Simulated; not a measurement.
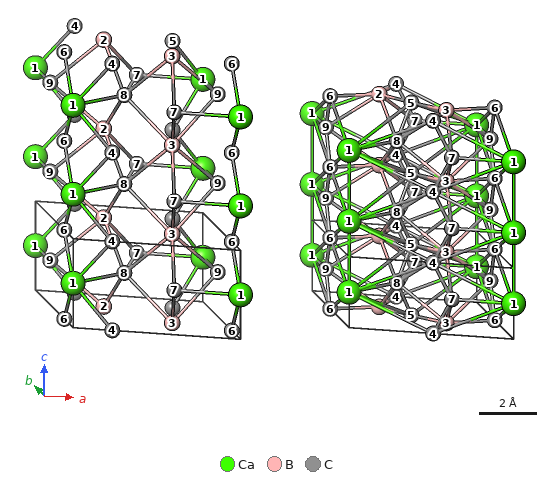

Two geometries of a crystal of CaB$_{2}$C$_{6}$ (built on the Sc6FeSb2 type) (coarse preliminary run), drawn at one scale. One is the start of a relaxation, the other its converged end. Style: ball-and-stick. Shown: the cell of the calculation, repeated 1 × 1 × 3 with one cell outlined, slightly off an axis.

Level of theory: DFT PBE, scalar-relativistic, plane waves, PAW. Settings: plane-wave cutoff 420 eV; k-point mesh 3 × 3 × 6; occupations gaussian; smearing width 0.1 eV; no spin polarisation; cell and atoms relaxed; force threshold 0.04 eV/Å; at most 70 steps.

Q: Which of the two is the end point?

A: The right one is the relaxed one. Case: Sc6FeSb2 type (P-62m, No. 189). The largest moves relative to the cell, 1.69 Å, are those of C4, C5 and C6. C4 goes along +a. B and Ca stay in place. The drawn cell changes as follows: a = b 6.219 → 6.109 Å (−1.8 %), c 3.227 → 2.572 Å (−20.3 %); the volume changes by −23.1 %. Near-neighbour distances that change, for instance: Ca1–C4 5.029 → 3.253 Å, C4–C7 2.815 → 1.464 Å, Ca1–C4 (another image) 2.173 → 3.376 Å, B2–C4 2.441 → 1.765 Å. New bonds form, among them: B2–C4 (2.44 → 1.76 Å), B2–C5 (2.44 → 1.76 Å), B2–C6 (2.44 → 1.76 Å), B3–C4 (2.44 → 1.76 Å). The space group stays P-62m (No. 189). The energy falls by 2641 meV per atom in 20 accepted moves (26 points after the start). Largest force component: 4.2 eV/Å at the start, 0.011 eV/Å at the end. The pressure goes from −10.94 to −0.20 GPa. The line search rejected the trial steps at points 9, 12, 19, 22, 24 of the run. At 1 point the geometry stayed and the basis and grid were re-selected for the new cell (energy shift of 1.9 meV per atom at most each time).

Cost: the PBE cell relaxation behind this (9 atoms in its input) took 1.8 min on one thread of Arm Neoverse V2, with a peak memory of 0.32 GiB. Launch command: `dft run input.yaml --threads 1 --pin off --max-ram 2560MiB --backend cpu --events-out ev --progress --plain --runs-dir out`. The host was shared, and the program was a development build.
